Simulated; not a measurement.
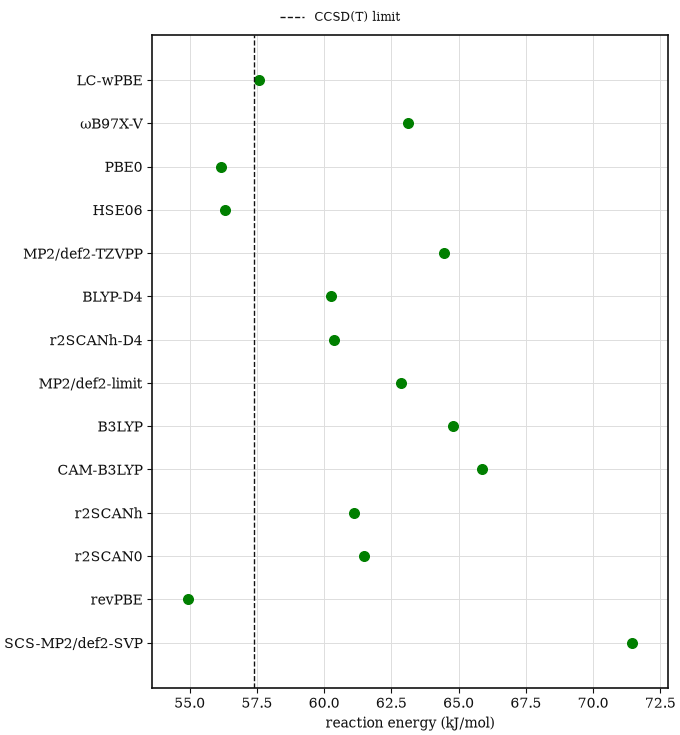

Electronic reaction energy of GeH₃SCl ([SH][GeH2][Cl]) + SiH₄ ([SiH4]) → GeSiH₆S ([SiH3][GeH2][SH]) + HCl (Cl) (SMILES in brackets) at several levels (functionals in def2-TZVPP unless a basis is named), isolated molecules at PBE0-D4 triple-zeta geometries, minima by their frequencies, no zero-point or thermal terms. The line is frozen-core CCSD(T) at the basis limit (MP2 extrapolated from triple and quadruple zeta, plus CCSD(T) less MP2 in a smaller set). No dispersion term is added to LC-wPBE, PBE0, HSE06, B3LYP, CAM-B3LYP, r2SCANh, r2SCAN0 and revPBE. The distance of MP2/def2-TZVPP and SCS-MP2/def2-SVP to the limit includes basis error.

### What range do the values span, the line included?

From 54.9 kJ/mol (revPBE) to 71.5 kJ/mol (SCS-MP2/def2-SVP).

### What do zero-point energy and temperature add?

Zero-point change −3.4 kJ/mol; at 298.15 K and 1 bar the CCSD(T) limit plus thermal terms gives an enthalpy of reaction of 56.7 and a free energy of 51.7 kJ/mol (harmonic PBE0-D4 modes, ideal gas).

Note: no scalar relativity up to krypton; outer-core shells are correlated without core-valence functions, which makes the correlated values less sure.
